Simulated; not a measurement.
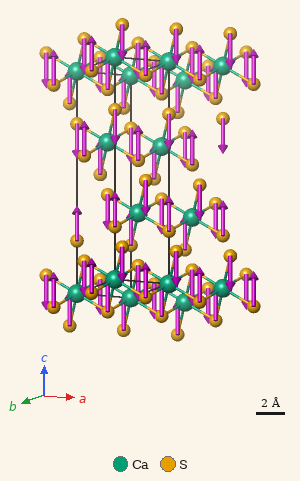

This is a relaxation of a crystal of CaS2 (a generated structure, set up in R-3m) (coarse preliminary run). The starting structure is drawn; purple arrows show the displacements (the part carried along by the change of the cell is left out), magnified 20 times.

Style: ball-and-stick. Shown: the conventional cell (3 times the calculation's cell), repeated 2 × 1 × 1 with one cell outlined, from a free direction. Lengths and directions refer to the drawn axes.

Level of theory: DFT PBE+D3(BJ), scalar-relativistic, plane waves, PAW. (plane-wave cutoff 420 eV; k-point mesh 6 × 6 × 6; occupations gaussian; smearing width 0.1 eV; no spin polarisation; cell and atoms relaxed; force threshold 0.04 eV/Å; at most 70 steps)

Question: What happened in the run?

Answer: Over 7 accepted moves (8 points after the start) the energy falls by 333 meV per atom. The largest force component goes from 0.074 to 0.013 eV/Å. Pressure: −4.19 GPa at the start and 0.15 GPa at the end. The SCF was repeated once at an unchanged geometry on a basis and grid sized afresh for the cell, which shifted the energy by 1.0 meV per atom at most. The largest moves relative to the cell, 0.14 Å, are those of S atoms. Ca stays in place. Cell: a 4.019 → 4.583 Å (+14.1 %), b 4.018 → 4.583 Å (+14.1 %), c 17.181 → 11.347 Å (−34.0 %). Volume −14.1 %. Among the contacts that change: Ca–S 4.072 → 2.826 Å, Ca–S 2.850 → 2.813 Å. New near contacts form: Ca–S (4.07 → 2.83 Å). Among the angles between lasting bonds that change: S–Ca–S 89.7° → 109.1°, S–Ca–S 90.3° → 70.9°, Ca–S–Ca 89.7° → 109.1°. The space group, which depends on the tolerance, stays R-3m (No. 166).

The PBE+D3(BJ) cell relaxation behind this (3 atoms in its input) needed 18 s (wall time) on one thread of Arm Neoverse V2, with a peak memory of 0.34 GiB. Command: `dft run input.yaml --threads 1 --pin off --max-ram 2048MiB --backend cpu --events-out ev --progress --plain --runs-dir out`. The host was shared with other jobs. The program was a development build.
